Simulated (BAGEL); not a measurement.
# UHF/def2-SVP (density fitting with qzvpp-jkfit) run of C2H4GeN (SMILES N#C[CH2][GeH2])

Aim: the vertical ionisation energy of C2H4GeN at UHF/def2-SVP (density fitting with qzvpp-jkfit), from 2 runs. 

The results are computed with BAGEL 1.2.2.

## Step 1: The system as given

C2H4GeN: 8 atoms, total charge 0, spin state doublet. As SMILES, `N#C[CH2][GeH2]`. The shape comes from GFN2-xTB, which is rough for such elements, and wasn't checked as a minimum. This is one conformer, not always the lowest.

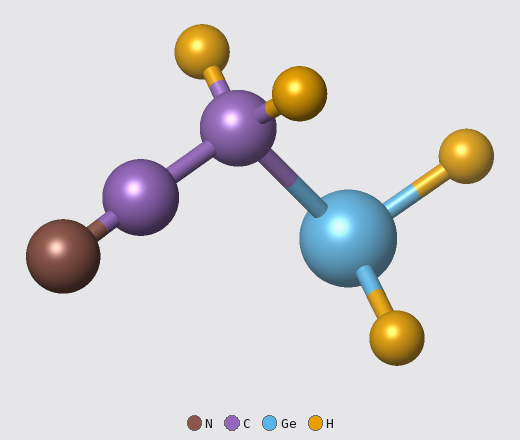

The structure, seen from a chosen angle (nitrogen brown, carbon purple, germanium blue, hydrogen amber).

## Step 2: The energy at UHF/def2-SVP (density fitting with qzvpp-jkfit)

The input, calc.json:

```json
{ "bagel": [

{
  "title": "molecule",
  "basis": "svp",
  "df_basis": "qzvpp-jkfit",
  "angstrom": true,
  "geometry": [
    { "atom": "N", "xyz": [    0.950770,    0.143360,    2.450200 ] },
    { "atom": "C", "xyz": [    0.643210,    0.387000,    1.373670 ] },
    { "atom": "C", "xyz": [    0.228420,    0.651020,    0.042150 ] },
    { "atom": "Ge", "xyz": [   -1.157570,   -0.738790,   -0.575430 ] },
    { "atom": "H", "xyz": [    1.061780,    0.529960,   -0.652170 ] },
    { "atom": "H", "xyz": [   -0.182510,    1.657540,   -0.039550 ] },
    { "atom": "H", "xyz": [   -1.144060,   -0.529470,   -2.133500 ] },
    { "atom": "H", "xyz": [   -0.400050,   -2.100630,   -0.465360 ] }
  ]
},
{
  "title": "uhf",
  "nopen": 1
},
{
  "title": "print",
  "file": "orbitals.molden",
  "orbitals": true
}

]}
```

Launch:

```
BAGEL_NUM_THREADS=1 BAGEL calc.json > calc.out
```

Output:

```text
* using 1 threads per process

  ===============================================================
  ===============================================================

  *** Geometry ***

  { "atom" : "N", "xyz" : [      1.796695,      0.270911,      4.630207 ] },
  { "atom" : "C", "xyz" : [      1.215491,      0.731324,      2.595860 ] },
  { "atom" : "C", "xyz" : [      0.431651,      1.230250,      0.079652 ] },
  { "atom" : "Ge", "xyz" : [     -2.187490,     -1.396111,     -1.087405 ] },
  { "atom" : "H", "xyz" : [      2.006473,      1.001479,     -1.232423 ] },
  { "atom" : "H", "xyz" : [     -0.344894,      3.132297,     -0.074739 ] },
  { "atom" : "H", "xyz" : [     -2.161960,     -1.000553,     -4.031731 ] },
  { "atom" : "H", "xyz" : [     -0.755985,     -3.969615,     -0.879403 ] },

  Number of auxiliary basis functions:      565

  Since a DF basis is specified, we compute 2- and 3-index integrals:
    o Being stored without compression. Storage requirement is 0.040 GB

  Number of basis functions:       94
  Number of electrons      :       55

    * METHOD: MOLECULE                             0.30

  *** Open-shell HF ***

  === Nuclear Repulsion ===
   210.1078033539

      * DIIS with orbital gradients will be used.

  === UHF iteration (svp) ===
      0      -2207.29116944          0.02585329           0.19
      1      -2207.40517118          0.01962923           0.19
      2      -2207.42423062          0.01669068           0.20
      3      -2207.46458991          0.00160015           0.19
      4      -2207.46532980          0.00061016           0.19
      5      -2207.46546924          0.00014834           0.19
      6      -2207.46548788          0.00006701           0.19
      7      -2207.46549409          0.00003536           0.19
      8      -2207.46549821          0.00001337           0.19
      9      -2207.46549921          0.00000704           0.19
     10      -2207.46549949          0.00000391           0.19
     11      -2207.46549960          0.00000152           0.19
     12      -2207.46549961          0.00000072           0.19
     13      -2207.46549962          0.00000035           0.19
     14      -2207.46549962          0.00000018           0.20
     15      -2207.46549962          0.00000008           0.19
     16      -2207.46549963          0.00000005           0.19
     17      -2207.46549963          0.00000005           0.19
     18      -2207.46549963          0.00000004           0.19
     19      -2207.46549963          0.00000004           0.19
     20      -2207.46549963          0.00000003           0.19
     21      -2207.46549964          0.00000002           0.19
     22      -2207.46549964          0.00000001           0.19
     23      -2207.46549964          0.00000001           0.19
    * SCF iteration converged.

    * S^2 (UHF) is 0.7530

    * Permanent dipole moment:
           (    0.727387,    -0.250436,     1.407767) a.u.

    * METHOD: UHF                                  4.76

    * METHOD: PRINT                                0.02

  ===============================================================
```

It took 5.4 s on 1 thread of Arm Neoverse V2, shared host; peak memory 0.16 GiB.

## Step 3: The singlet cation, same level

The input, job.json:

```json
{ "bagel": [

{
  "title": "molecule",
  "basis": "svp",
  "df_basis": "qzvpp-jkfit",
  "angstrom": true,
  "geometry": [
    { "atom": "N", "xyz": [       0.950770,       0.143360,       2.450200 ] },
    { "atom": "C", "xyz": [       0.643210,       0.387000,       1.373670 ] },
    { "atom": "C", "xyz": [       0.228420,       0.651020,       0.042150 ] },
    { "atom": "Ge", "xyz": [      -1.157570,      -0.738790,      -0.575430 ] },
    { "atom": "H", "xyz": [       1.061780,       0.529960,      -0.652170 ] },
    { "atom": "H", "xyz": [      -0.182510,       1.657540,      -0.039550 ] },
    { "atom": "H", "xyz": [      -1.144060,      -0.529470,      -2.133500 ] },
    { "atom": "H", "xyz": [      -0.400050,      -2.100630,      -0.465360 ] }
  ]
},

{
  "title": "hf",
  "charge": 1
},

{
  "title": "print",
  "file": "orbitals.molden",
  "orbitals": true
}

]}
```

Launch:

```
BAGEL_NUM_THREADS=1 BAGEL job.json > job.out
```

Output:

```text
* using 1 threads per process

  ===============================================================
  ===============================================================

  *** Geometry ***

  { "atom" : "N", "xyz" : [      1.796695,      0.270911,      4.630207 ] },
  { "atom" : "C", "xyz" : [      1.215491,      0.731324,      2.595860 ] },
  { "atom" : "C", "xyz" : [      0.431651,      1.230250,      0.079652 ] },
  { "atom" : "Ge", "xyz" : [     -2.187490,     -1.396111,     -1.087405 ] },
  { "atom" : "H", "xyz" : [      2.006473,      1.001479,     -1.232423 ] },
  { "atom" : "H", "xyz" : [     -0.344894,      3.132297,     -0.074739 ] },
  { "atom" : "H", "xyz" : [     -2.161960,     -1.000553,     -4.031731 ] },
  { "atom" : "H", "xyz" : [     -0.755985,     -3.969615,     -0.879403 ] },

  Number of auxiliary basis functions:      565

  Since a DF basis is specified, we compute 2- and 3-index integrals:
    o Being stored without compression. Storage requirement is 0.040 GB

  Number of basis functions:       94
  Number of electrons      :       55

    * METHOD: MOLECULE                             0.30

  *** RHF ***

  === Nuclear Repulsion ===
   210.1078033539

      * DIIS with orbital gradients will be used.

  === RHF iteration (svp) ===
      0      -2206.90137666          0.01510191           0.10
      1      -2207.03808083          0.01199375           0.10
      2      -2207.12027390          0.00239507           0.10
      3      -2207.12483193          0.00098124           0.10
      4      -2207.12568681          0.00026279           0.15
      5      -2207.12578455          0.00010849           0.10
      6      -2207.12580271          0.00005239           0.09
      7      -2207.12580858          0.00002056           0.09
      8      -2207.12580953          0.00001210           0.09
      9      -2207.12580980          0.00000662           0.09
     10      -2207.12580987          0.00000339           0.09
     11      -2207.12580991          0.00000114           0.09
     12      -2207.12580991          0.00000055           0.09
     13      -2207.12580991          0.00000033           0.09
     14      -2207.12580991          0.00000014           0.09
     15      -2207.12580991          0.00000009           0.10
     16      -2207.12580991          0.00000004           0.09
     17      -2207.12580991          0.00000002           0.09
     18      -2207.12580991          0.00000001           0.09
    * SCF iteration converged.

    * Permanent dipole moment:
           (    1.584575,     0.168136,     1.979844) a.u.

    * METHOD: HF                                   2.10

    * METHOD: PRINT                                0.02

  ===============================================================
```

It took 2.7 s on 1 thread of Arm Neoverse V2, shared host; peak memory 0.15 GiB.

## Step 4: Results

Level: UHF/def2-SVP (density fitting with qzvpp-jkfit).

| quantity | value |
| --- | --- |
| doublet C2H4GeN: total energy | -2207.46550 Eh |
| doublet C2H4GeN: dipole moment | 4.08 D |
| doublet C2H4GeN: ⟨S²⟩ | 0.753 |
| singlet cation: total energy | -2207.12581 Eh |
| singlet cation: HOMO energy | -16.66 eV |
| singlet cation: LUMO energy | -8.30 eV |
| singlet cation: HOMO–LUMO gap | 8.36 eV |
| vertical ionisation energy (to the singlet cation) | 9.243 eV |

In words: The vertical ionisation energy comes to 9.24 eV (892 kJ/mol). Only the singlet of the ionised species was computed; a triplet could lie lower.
